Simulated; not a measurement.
# CH6FOPSi2: nudged elastic band (part 1 of 2)

System: CH6FOPSi2.
Method: RKS PBE/def2-SVP.

The run did not end well. It belongs to a series of runs on one base structure; here: band between the two ends.

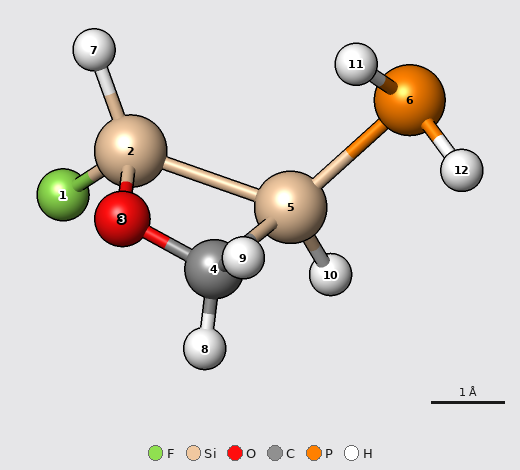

**Figure 1.** The starting structure (ball-and-stick view, seen at a tilt; atoms are numbered from 1 in the order of the input).

Input:
```yaml
crystal:
  periodic: [false, false, false]
  atoms:
    - { symbol: F, position_ang: [-0.0696, 3.129768, -0.527651] }
    - { symbol: Si, position_ang: [0.298908, 1.770979, 0.316579] }
    - { symbol: O, position_ang: [-1.082221, 1.06485, 1.007456] }
    - { symbol: C, position_ang: [-1.339216, -0.15667, 0.263844] }
    - { symbol: Si, position_ang: [0.26536, -0.261125, -0.850588] }
    - { symbol: P, position_ang: [1.86075, -1.821054, -0.372336] }
    - { symbol: H, position_ang: [1.27655, 2.221464, 1.361881] }
    - { symbol: H, position_ang: [-2.279125, -0.065594, -0.325801] }
    - { symbol: H, position_ang: [-1.460004, -1.006556, 0.969906] }
    - { symbol: H, position_ang: [0.024983, -0.281115, -2.337886] }
    - { symbol: H, position_ang: [1.634344, -1.722374, 1.048428] }
    - { symbol: H, position_ang: [0.94627, -2.927573, -0.519732] }
basis:
  gaussian: { orbitals: def2-SVP }
hamiltonian:
  xc: pbe
neb:
  order_check: false
  images: 5
  f_tol: 0.05
  max_iterations: 60
  final_atoms:
    - { symbol: F, position_ang: [-0.10916518, 3.21607282, -0.4538924] }
    - { symbol: Si, position_ang: [0.30272247, 1.71049803, 0.06347021] }
    - { symbol: O, position_ang: [-1.47419275, -0.15693233, 1.41871151] }
    - { symbol: C, position_ang: [-1.04374345, 0.39351691, 0.20543808] }
    - { symbol: Si, position_ang: [0.33966049, -0.27900471, -1.05009537] }
    - { symbol: P, position_ang: [1.95081695, -1.75636409, -0.40694439] }
    - { symbol: H, position_ang: [1.22788752, 1.83922514, 1.23765217] }
    - { symbol: H, position_ang: [-1.86544847, 0.69617588, -0.50464272] }
    - { symbol: H, position_ang: [-1.95749805, -0.98021353, 1.21135957] }
    - { symbol: H, position_ang: [-0.14163086, -0.55853413, -2.44838986] }
    - { symbol: H, position_ang: [1.84059077, -1.34091062, 0.97583742] }
    - { symbol: H, position_ang: [1.00699957, -2.83852938, -0.21440421] }
  initial_path:
    images:
      - { positions_ang: [[-0.0696, 3.129768, -0.527651], [0.298908, 1.770979, 0.316579], [-1.082221, 1.06485, 1.007456], [-1.339216, -0.15667, 0.263844], [0.26536, -0.261125, -0.850588], [1.86075, -1.821054, -0.372336], [1.27655, 2.221464, 1.361881], [-2.279125, -0.065594, -0.325801], [-1.460004, -1.006556, 0.969906], [0.024983, -0.281115, -2.337886], [1.634344, -1.722374, 1.048428], [0.94627, -2.927573, -0.519732]] }
      - { positions_ang: [[-0.24859097, 3.01165474, -0.47284138], [0.26648591, 1.72823607, 0.30422899], [-1.0040618, 0.92546067, 1.05213335], [-1.29113363, -0.17354926, 0.19605985], [0.30405665, -0.23883404, -0.87656105], [1.82377909, -1.80294754, -0.33636062], [1.30773793, 2.19231926, 1.27710046], [-2.21783859, 0.02859575, -0.37634237], [-1.44587693, -0.83093803, 1.0735326], [0.08038789, -0.24239945, -2.34764501], [1.5557539, -1.74075401, 1.07587222], [0.94629956, -2.91184415, -0.53507704]] }
      - { positions_ang: [[-0.42758194, 2.89354148, -0.41803176], [0.23406381, 1.68549313, 0.29187897], [-0.92590261, 0.78607135, 1.0968107], [-1.24305126, -0.19042853, 0.12827569], [0.34275329, -0.21654308, -0.90253411], [1.78680818, -1.78484108, -0.30038524], [1.33892586, 2.16317451, 1.19231993], [-2.15655217, 0.1227855, -0.42688374], [-1.43174986, -0.65532005, 1.1771592], [0.13579278, -0.2036839, -2.35740401], [1.4771638, -1.75913402, 1.10331644], [0.94632911, -2.89611529, -0.55042208]] }
      - { positions_ang: [[-0.60657292, 2.77542822, -0.36322214], [0.20164172, 1.6427502, 0.27952896], [-0.84774341, 0.64668202, 1.14148805], [-1.19496889, -0.20730779, 0.06049154], [0.38144994, -0.19425212, -0.92850716], [1.74983727, -1.76673463, -0.26440986], [1.37011379, 2.13402977, 1.10753939], [-2.09526576, 0.21697524, -0.47742511], [-1.41762278, -0.47970208, 1.28078579], [0.19119768, -0.16496836, -2.36716302], [1.3985737, -1.77751403, 1.13076067], [0.94635867, -2.88038644, -0.56576711]] }
      - { positions_ang: [[-0.44077034, 2.92230975, -0.39344556], [0.23533531, 1.66533281, 0.20750938], [-1.05655986, 0.37881057, 1.23389587], [-1.14456041, -0.00703289, 0.10880705], [0.36752012, -0.22250298, -0.96903656], [1.81683049, -1.76327778, -0.31192137], [1.32270503, 2.03576156, 1.15091032], [-2.01866, 0.37670879, -0.48649765], [-1.59758121, -0.64653923, 1.25764372], [0.08025483, -0.29615695, -2.39423863], [1.54591272, -1.63197956, 1.07911958], [0.9665723, -2.86643409, -0.44864615]] }
      - { positions_ang: [[-0.27496776, 3.06919129, -0.42366898], [0.26902889, 1.68791542, 0.13548979], [-1.26537631, 0.11093912, 1.32630369], [-1.09415193, 0.19324201, 0.15712257], [0.3535903, -0.25075384, -1.00956597], [1.88382372, -1.75982093, -0.35943288], [1.27529628, 1.93749335, 1.19428124], [-1.94205424, 0.53644233, -0.49557018], [-1.77753963, -0.81337638, 1.23450165], [-0.03068802, -0.42734554, -2.42131425], [1.69325175, -1.48644509, 1.0274785], [0.98678594, -2.85248174, -0.33152518]] }
      - { positions_ang: [[-0.10916518, 3.21607282, -0.4538924], [0.30272247, 1.71049803, 0.06347021], [-1.47419275, -0.15693233, 1.41871151], [-1.04374345, 0.39351691, 0.20543808], [0.33966049, -0.27900471, -1.05009537], [1.95081695, -1.75636409, -0.40694439], [1.22788752, 1.83922514, 1.23765217], [-1.86544847, 0.69617588, -0.50464272], [-1.95749805, -0.98021353, 1.21135957], [-0.14163086, -0.55853413, -2.44838986], [1.84059077, -1.34091062, 0.97583742], [1.00699957, -2.83852938, -0.21440421]] }
```

Run on 2 threads of Intel Xeon (Granite Rapids), 16 GiB of memory available, shared host.

Launched with:
```bash
dft run input.yaml --threads 2 --pin off --max-ram 3072MiB --backend cpu --events-out ev --progress --plain --runs-dir out
```

The program's output:
```
Engine: dft, x86_64-unknown-linux-gnu
Functional definition: PBE
  parameter kappa = 0.804
  parameter beta = 0.06672455060314922
  exchange = pbe_x(kappa = kappa, mu = beta*pi^2/3)
  correlation = pbe_c(beta = beta)
1396 factors; their error is unknown
mean field evaluation 1: about -30905.7598 eV, gradient 6.0e1 eV
mean field evaluation 2: about -30849.8523 eV, gradient 1.7e2 eV
mean field evaluation 4: about -30913.0160 eV, gradient 1.6e1 eV
mean field evaluation 8: about -30913.4638 eV, gradient 1.6e-1 eV
mean field evaluation 16: about -30913.3731 eV, gradient 8.7e-4 eV
mean field -30913.37309174 eV, -1136.0455072845 hartree, gradient 3.3e-5 eV, S^2 0.000000; 0 other end points of the search recorded, 0 dependent functions left out
the calculation of the forces begins
reference -30913.37312906 eV, -1136.0455086560 hartree; 36, 36 occupied and 90, 90 virtual orbitals, 1396 factors
1396 factors; their error is unknown
mean field evaluation 32: about -30911.5823 eV, gradient 3.6e-2 eV
mean field -30911.58226141 eV, -1135.9796954838 hartree, gradient 4.1e-5 eV, S^2 0.000000; 0 other end points of the search recorded, 0 dependent functions left out
[... from here on the field's lines of each further geometry are left out, up to the last ...]
WARN: NEB end point (image 6): max|allowed force component| = 1.033e-1 eV/Å (the criterion of neb.relax_end_points is 1.000e-2). That is over neb.f_tol: it is no minimum, so the barrier can be far off. Relax it first
NEB iter   1: max|band force component| = 1.633e1 eV/Å  barrier→ = 8.0925 eV  barrier← = 6.3016 eV  Δτ_max = 0.2000 Å  (234 SCF iters)
NEB iter   2: max|band force component| = 5.467e0 eV/Å  barrier→ = 5.4658 eV  barrier← = 3.6750 eV  Δτ_max = 0.1998 Å  (167 SCF iters)
NEB iter   3: max|band force component| = 2.757e0 eV/Å  barrier→ = 4.1778 eV  barrier← = 2.3870 eV  Δτ_max = 0.1994 Å  (167 SCF iters)
NEB iter   4: max|band force component| = 2.200e0 eV/Å  barrier→ = 3.2553 eV  barrier← = 1.4644 eV  Δτ_max = 0.1960 Å  (162 SCF iters)
NEB iter   5: max|band force component| = 2.221e0 eV/Å  barrier→ = 3.4980 eV  barrier← = 1.7072 eV  Δτ_max = 0.1995 Å  (164 SCF iters)
NEB iter   6: max|band force component| = 1.584e0 eV/Å  barrier→ = 4.9344 eV  barrier← = 3.1436 eV  Δτ_max = 0.2000 Å  (163 SCF iters)
NEB iter   7: max|band force component| = 1.326e0 eV/Å  barrier→ = 5.7517 eV  barrier← = 3.9609 eV  Δτ_max = 0.1994 Å  (161 SCF iters)
NEB iter   8: max|band force component| = 2.692e0 eV/Å  barrier→ = 5.6589 eV  barrier← = 3.8681 eV  Δτ_max = 0.1015 Å  (184 SCF iters)
NEB iter   9: max|band force component| = 1.513e0 eV/Å  barrier→ = 5.3480 eV  barrier← = 3.5572 eV  Δτ_max = 0.1000 Å  (153 SCF iters)
NEB iter  10: max|band force component| = 1.171e0 eV/Å  barrier→ = 5.0718 eV  barrier← = 3.2810 eV  Δτ_max = 0.1003 Å  (156 SCF iters)
NEB iter  11: max|band force component| = 1.150e0 eV/Å  barrier→ = 4.9049 eV  barrier← = 3.1141 eV  Δτ_max = 0.1932 Å  (157 SCF iters)
NEB iter  12: max|band force component| = 1.230e0 eV/Å  barrier→ = 4.5481 eV  barrier← = 2.7572 eV  Δτ_max = 0.1910 Å  (166 SCF iters)
NEB iter  13: max|band force component| = 4.835e0 eV/Å  barrier→ = 4.1686 eV  barrier← = 2.3778 eV  Δτ_max = 0.0980 Å  (167 SCF iters)
NEB iter  14: max|band force component| = 2.107e0 eV/Å  barrier→ = 3.5158 eV  barrier← = 1.7250 eV  Δτ_max = 0.1981 Å  (169 SCF iters)
NEB iter  15: max|band force component| = 9.100e-1 eV/Å  barrier→ = 3.5854 eV  barrier← = 1.7946 eV  Δτ_max = 0.2000 Å  (180 SCF iters)
NEB iter  16: max|band force component| = 3.301e0 eV/Å  barrier→ = 3.5480 eV  barrier← = 1.7572 eV  Δτ_max = 0.1006 Å  (161 SCF iters)
NEB iter  17: max|band force component| = 1.292e0 eV/Å  barrier→ = 3.3247 eV  barrier← = 1.5339 eV  Δτ_max = 0.2000 Å  (156 SCF iters)
NEB iter  18: max|band force component| = 1.585e0 eV/Å  barrier→ = 3.4525 eV  barrier← = 1.6617 eV  Δτ_max = 0.1001 Å  (164 SCF iters)
NEB iter  19: max|band force component| = 9.183e-1 eV/Å  barrier→ = 3.3008 eV  barrier← = 1.5100 eV  Δτ_max = 0.1020 Å  (161 SCF iters)
NEB iter  20: max|band force component| = 1.807e0 eV/Å  barrier→ = 3.1079 eV  barrier← = 1.3171 eV  Δτ_max = 0.0501 Å  (162 SCF iters)
NEB iter  21: max|band force component| = 5.806e-1 eV/Å  barrier→ = 3.1680 eV  barrier← = 1.3771 eV  Δτ_max = 0.0997 Å  (152 SCF iters)
NEB iter  22: max|band force component| = 8.927e-1 eV/Å  barrier→ = 3.2606 eV  barrier← = 1.4698 eV  Δτ_max = 0.0501 Å  (160 SCF iters)
NEB iter  23: max|band force component| = 1.525e0 eV/Å  barrier→ = 3.2839 eV  barrier← = 1.4930 eV  CI = image 5  Δτ_max = 0.1002 Å  (160 SCF iters)
NEB iter  24: max|band force component| = 2.230e0 eV/Å  barrier→ = 3.1802 eV  barrier← = 1.3894 eV  CI = image 5  Δτ_max = 0.2000 Å  (164 SCF iters)
NEB iter  25: max|band force component| = 1.976e0 eV/Å  barrier→ = 3.0205 eV  barrier← = 1.2297 eV  CI = image 4  Δτ_max = 0.2000 Å  (168 SCF iters)
NEB iter  26: max|band force component| = 1.109e0 eV/Å  barrier→ = 3.1527 eV  barrier← = 1.3619 eV  CI = image 4  Δτ_max = 0.2000 Å  (162 SCF iters)
NEB iter  27: max|band force component| = 3.600e0 eV/Å  barrier→ = 3.4004 eV  barrier← = 1.6095 eV  CI = image 4  Δτ_max = 0.1017 Å  (168 SCF iters)
NEB iter  28: max|band force component| = 2.394e0 eV/Å  barrier→ = 3.4936 eV  barrier← = 1.7028 eV  CI = image 4  Δτ_max = 0.1997 Å  (167 SCF iters)
NEB iter  29: max|band force component| = 2.725e0 eV/Å  barrier→ = 3.7218 eV  barrier← = 1.9310 eV  CI = image 4  Δτ_max = 0.2000 Å  (174 SCF iters)
NEB iter  30: max|band force component| = 2.719e0 eV/Å  barrier→ = 3.8944 eV  barrier← = 2.1036 eV  CI = image 4  Δτ_max = 0.2000 Å  (169 SCF iters)
NEB iter  31: max|band force component| = 2.783e0 eV/Å  barrier→ = 4.0499 eV  barrier← = 2.2591 eV  CI = image 4  Δτ_max = 0.2000 Å  (174 SCF iters)
NEB iter  32: max|band force component| = 2.877e0 eV/Å  barrier→ = 4.1436 eV  barrier← = 2.3528 eV  CI = image 4  Δτ_max = 0.2000 Å  (179 SCF iters)
NEB iter  33: max|band force component| = 2.839e0 eV/Å  barrier→ = 4.3082 eV  barrier← = 2.5174 eV  CI = image 4  Δτ_max = 0.2000 Å  (177 SCF iters)
NEB iter  34: max|band force component| = 5.007e0 eV/Å  barrier→ = 5.0338 eV  barrier← = 3.2430 eV  CI = image 4  Δτ_max = 0.1013 Å  (181 SCF iters)
NEB iter  35: max|band force component| = 2.117e0 eV/Å  barrier→ = 5.1068 eV  barrier← = 3.3160 eV  CI = image 4  Δτ_max = 0.2000 Å  (170 SCF iters)
NEB iter  36: max|band force component| = 1.444e0 eV/Å  barrier→ = 4.8775 eV  barrier← = 3.0867 eV  CI = image 4  Δτ_max = 0.1989 Å  (164 SCF iters)
NEB iter  37: max|band force component| = 7.310e-1 eV/Å  barrier→ = 4.7697 eV  barrier← = 2.9788 eV  CI = image 4  Δτ_max = 0.2000 Å  (168 SCF iters)
NEB iter  38: max|band force component| = 7.968e-1 eV/Å  barrier→ = 4.7026 eV  barrier← = 2.9118 eV  CI = image 4  Δτ_max = 0.1004 Å  (160 SCF iters)
NEB iter  39: max|band force component| = 5.962e-1 eV/Å  barrier→ = 4.6609 eV  barrier← = 2.8700 eV  CI = image 4  Δτ_max = 0.1006 Å  (158 SCF iters)
NEB iter  40: max|band force component| = 9.007e-1 eV/Å  barrier→ = 4.6341 eV  barrier← = 2.8433 eV  CI = image 4  Δτ_max = 0.0501 Å  (156 SCF iters)
NEB iter  41: max|band force component| = 7.261e-1 eV/Å  barrier→ = 4.6242 eV  barrier← = 2.8333 eV  CI = image 4  Δτ_max = 0.0500 Å  (156 SCF iters)
NEB iter  42: max|band force component| = 2.449e-1 eV/Å  barrier→ = 4.6152 eV  barrier← = 2.8244 eV  CI = image 4  Δτ_max = 0.1003 Å  (158 SCF iters)
NEB iter  43: max|band force component| = 6.595e-1 eV/Å  barrier→ = 4.5996 eV  barrier← = 2.8088 eV  CI = image 4  Δτ_max = 0.0503 Å  (155 SCF iters)
NEB iter  44: max|band force component| = 2.845e-1 eV/Å  barrier→ = 4.5938 eV  barrier← = 2.8029 eV  CI = image 4  Δτ_max = 0.0502 Å  (156 SCF iters)
NEB iter  45: max|band force component| = 1.822e-1 eV/Å  barrier→ = 4.5895 eV  barrier← = 2.7987 eV  CI = image 4  Δτ_max = 0.0502 Å  (157 SCF iters)
NEB iter  46: max|band force component| = 2.132e-1 eV/Å  barrier→ = 4.5862 eV  barrier← = 2.7953 eV  CI = image 4  Δτ_max = 0.0251 Å  (159 SCF iters)
NEB iter  47: max|band force component| = 2.445e-1 eV/Å  barrier→ = 4.5845 eV  barrier← = 2.7937 eV  CI = image 4  Δτ_max = 0.0125 Å  (156 SCF iters)
NEB iter  48: max|band force component| = 1.432e-1 eV/Å  barrier→ = 4.5838 eV  barrier← = 2.7930 eV  CI = image 4  Δτ_max = 0.0251 Å  (163 SCF iters)
NEB iter  49: max|band force component| = 2.626e-1 eV/Å  barrier→ = 4.5825 eV  barrier← = 2.7916 eV  CI = image 4  Δτ_max = 0.0125 Å  (157 SCF iters)
NEB iter  50: max|band force component| = 1.015e-1 eV/Å  barrier→ = 4.5818 eV  barrier← = 2.7910 eV  CI = image 4  Δτ_max = 0.0250 Å  (163 SCF iters)
NEB iter  51: max|band force component| = 1.677e-1 eV/Å  barrier→ = 4.5806 eV  barrier← = 2.7898 eV  CI = image 4  Δτ_max = 0.0125 Å  (158 SCF iters)
NEB iter  52: max|band force component| = 9.781e-2 eV/Å  barrier→ = 4.5801 eV  barrier← = 2.7893 eV  CI = image 4  Δτ_max = 0.0250 Å  (162 SCF iters)
NEB iter  53: max|band force component| = 9.978e-2 eV/Å  barrier→ = 4.5791 eV  barrier← = 2.7883 eV  CI = image 4  Δτ_max = 0.0501 Å  (159 SCF iters)
NEB iter  54: max|band force component| = 4.267e-1 eV/Å  barrier→ = 4.5774 eV  barrier← = 2.7866 eV  CI = image 4  Δτ_max = 0.0250 Å  (156 SCF iters)
NEB iter  55: max|band force component| = 1.187e-1 eV/Å  barrier→ = 4.5766 eV  barrier← = 2.7858 eV  CI = image 4  Δτ_max = 0.0502 Å  (158 SCF iters)
NEB iter  56: max|band force component| = 1.364e0 eV/Å  barrier→ = 4.5755 eV  barrier← = 2.7846 eV  CI = image 4  Δτ_max = 0.0250 Å  (155 SCF iters)
NEB iter  57: max|band force component| = 4.733e-1 eV/Å  barrier→ = 4.5749 eV  barrier← = 2.7840 eV  CI = image 4  Δτ_max = 0.0499 Å  (158 SCF iters)
NEB iter  58: max|band force component| = 5.466e-1 eV/Å  barrier→ = 4.5742 eV  barrier← = 2.7833 eV  CI = image 4  Δτ_max = 0.0251 Å  (158 SCF iters)
NEB iter  59: max|band force component| = 3.269e-1 eV/Å  barrier→ = 4.5738 eV  barrier← = 2.7830 eV  CI = image 4  Δτ_max = 0.0250 Å  (158 SCF iters)
the calculation of the forces begins
reference -30908.79955004 eV, -1135.8774327271 hartree; 36, 36 occupied and 90, 90 virtual orbitals, 1396 factors
these checks for a lower state are left out or cut short: starts, cluster_reference, orbital_swaps, neighbouring_geometries, increment
1396 factors; their error is unknown
mean field evaluation 2272: about -30911.4046 eV, gradient 1.5e-1 eV
mean field -30911.40463886 eV, -1135.9731679757 hartree, gradient 2.6e-5 eV, S^2 0.000000; 0 other end points of the search recorded, 0 dependent functions left out
the calculation of the forces begins
reference -30911.40467568 eV, -1135.9731693286 hartree; 36, 36 occupied and 90, 90 virtual orbitals, 1396 factors
NEB iter  60: max|band force component| = 1.592e-1 eV/Å  barrier→ = 4.5736 eV  barrier← = 2.7827 eV  CI = image 4  Δτ_max = 0.0500 Å  (157 SCF iters)
```

Cost: the PBE/def2-SVP path search behind this (12 atoms in its input) lasted 7.2 min of wall time on 2 threads of Intel Xeon 6975P-C (Granite Rapids). The machine was shared, and the program was a development build.
